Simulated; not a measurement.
**C$_{4}$H$_{10}$S: density, localisation and related maps**

```yaml
atoms:
  - { symbol: C, position_ang: [-1.8699, -0.7957, 0.4122] }
  - { symbol: S, position_ang: [-0.4294, -0.7324, 1.4844] }
  - { symbol: C, position_ang: [0.8057, 0.0975, 0.4377] }
  - { symbol: C, position_ang: [1.1736, -0.7146, -0.7918] }
  - { symbol: C, position_ang: [0.4174, 1.5239, 0.0899] }
  - { symbol: H, position_ang: [-2.2215, 0.1999, 0.1381] }
  - { symbol: H, position_ang: [-1.6870, -1.3867, -0.4863] }
  - { symbol: H, position_ang: [-2.6523, -1.2874, 0.9914] }
  - { symbol: H, position_ang: [1.6700, 0.1246, 1.1103] }
  - { symbol: H, position_ang: [1.9994, -0.2373, -1.3281] }
  - { symbol: H, position_ang: [0.3327, -0.7825, -1.4866] }
  - { symbol: H, position_ang: [1.4750, -1.7272, -0.5208] }
  - { symbol: H, position_ang: [0.1814, 2.0989, 0.9863] }
  - { symbol: H, position_ang: [1.2367, 2.0218, -0.4373] }
  - { symbol: H, position_ang: [-0.4535, 1.5467, -0.5702] }
```

Geometry: PBE0-D4/def2-TZVP.

All numbers below come from an electronic-structure code, RKS PBE0-D4/def2-TZVPP.

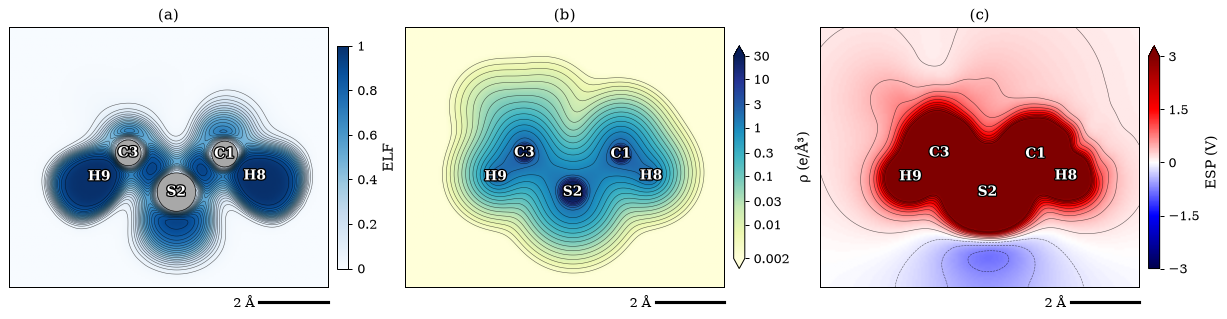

Figure 1. (a) electron localisation function; (b) total electron density; (c) molecular electrostatic potential on the plane of atoms S2, C1 and H8. Grey discs cover the atomic cores in the ELF map.

### Describe what can be read from this map.

The plane passes through C, S and H nuclei.
C–S (1.80 Å): the density is about 1.3 e/Å³ at the midpoint; the ELF peaks at about 0.90 between the atoms: a shared electron pair.
C–H (1.09 Å): the density is about 2 e/Å³ at the midpoint; the ELF climbs to about 1 towards the hydrogen, as it does in any bond to H: a covalent bond by its length.
The ELF also peaks beside S2, away from the bonds: lone-pair regions.
In this plane, outside the dense part of the molecule, the potential is most negative (−0.8 V) near S2.

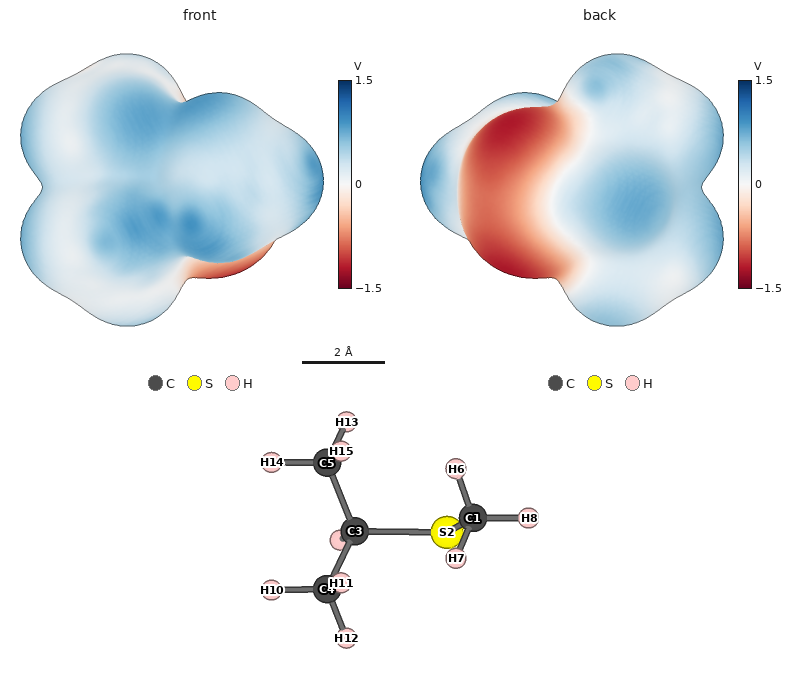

Figure 2. The molecular electrostatic potential painted on the density surface at 0.002 e/bohr³, seen from the front and from behind; the colour scale runs from red (negative) to blue (positive). The bare structure is drawn below in the same view.

### Describe the electrostatic potential map.

The most negative region (about −1.2 V) lies over S2, the most positive (about +0.9 V) over H6, H7, H8 and H11.

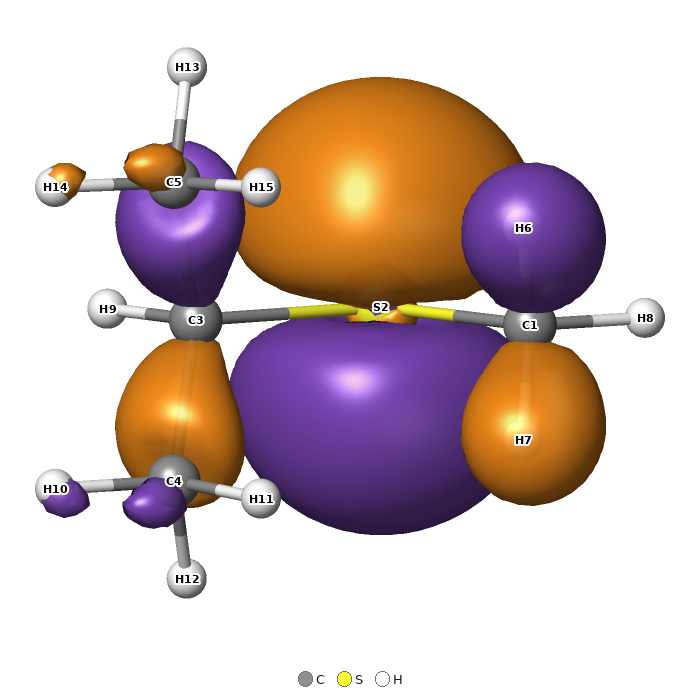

Figure 3. The HOMO at ±0.1 Å⁻³ᐟ² (orange and purple are the two phases), seen at a tilt.

### Where does this orbital lie, and at what energy?

It lies mainly on S2 (about 75 %) and C1 (about 5 %); largely a lone pair of S2. Its energy is −6.19 eV.

Cost: a run of the PBE0-D4/def2-TZVPP single point behind this (15 atoms in its input) took 4.2 s of wall time on 4 threads of Arm Neoverse V1. Command: `dft run in.yaml --threads 4 --pin off --events-out ev --progress --plain --max-ram 10444MiB`. The host was shared with other jobs. The program was a development build.
